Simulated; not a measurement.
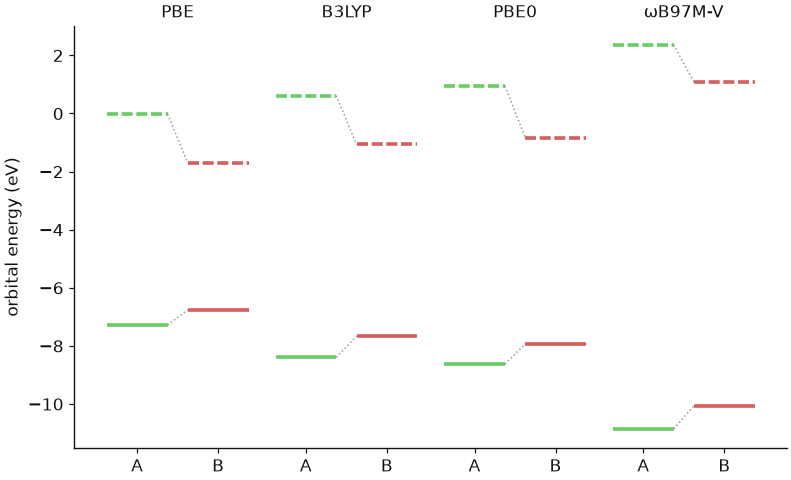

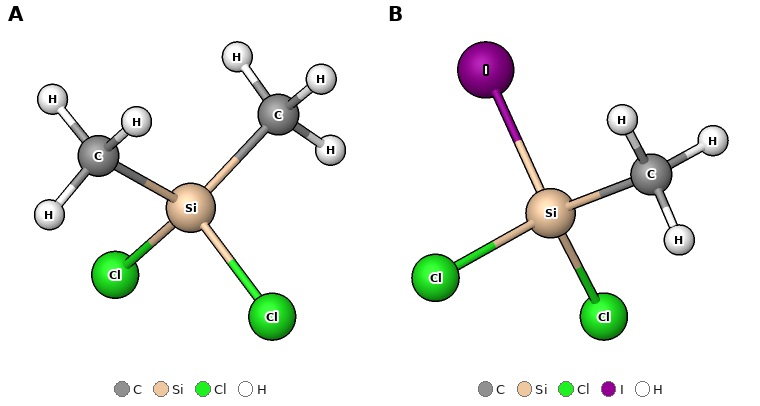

One change: A, C₂H₆Cl₂Si (SMILES C[Si](C)(Cl)Cl), becomes B, CH₃Cl₂ISi (SMILES C[Si](Cl)(Cl)I). CH₃ on Si is replaced by I. HOMO (solid) and LUMO (dashed) computed in def2-TZVPP at PBE0-D4/def2-TZVP geometries, both minima by their frequencies, gas phase. Empty levels above zero depend strongly on the basis.

**What does the change do to HOMO and LUMO?**

PBE: the HOMO rises by 0.52 eV, the LUMO falls by 1.68 eV, and the separation goes from 7.26 to 5.06 eV. B3LYP: the HOMO rises by 0.73 eV, the LUMO falls by 1.68 eV, and the separation goes from 9.01 to 6.60 eV. PBE0: the HOMO rises by 0.69 eV, the LUMO falls by 1.77 eV, and the separation goes from 9.57 to 7.10 eV. ωB97M-V: the HOMO rises by 0.79 eV, the LUMO falls by 1.28 eV, and the separation goes from 13.21 to 11.15 eV.

**Do the functionals agree on the effect?**

They agree on the direction for both levels; the HOMO shift lies between 0.52 and 0.79 eV and the LUMO shift between −1.77 and −1.28 eV, while the separations themselves differ by up to 6.1 eV between functionals.

Note: core potentials past krypton; spin-orbit coupling is left out, and with I it can shift these values.
